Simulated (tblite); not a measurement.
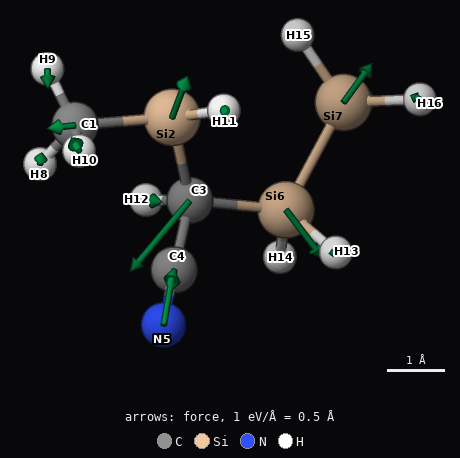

Starting geometry of C₃H₁₀NSi₃ (multiplicity 2) with the computed forces as green arrows. A ball-and-stick model, seen at a tilt.

These are results of tblite, GFN2-xTB geometry optimisation, gas phase, not measurements. 

Q: What follows when this structure is relaxed?

A: It isn't relaxed: the largest force vector, on a C atom, is 3.30 eV/Å. The final displacements have little in common with the starting forces (cosine between the two patterns 0.13). The atom that moves furthest after the best rigid fit is an H atom (1.23 Å). By element the largest moves are H 1.23 Å, Si 0.51 Å, N 0.44 Å, C 0.24 Å. Some distances before and after: Si–Si 2.204 → 2.308 Å, C–Si 1.831 → 1.926 Å, C–C 1.471 → 1.417 Å, C–Si 1.859 → 1.900 Å. Bond angles that change, for instance: C–Si–Si 115.7° → 108.4°, C–Si–H 105.4° → 112.6°, Si–Si–H 108.0° → 114.3°. Among other motions, groups turn about C–Si by about 35°, C–Si by about 30°. After 176 geometry steps the energy has fallen by 13.3 kcal/mol. Cost: 1.3 s on 1 thread of Arm Neoverse V2 (shared host).
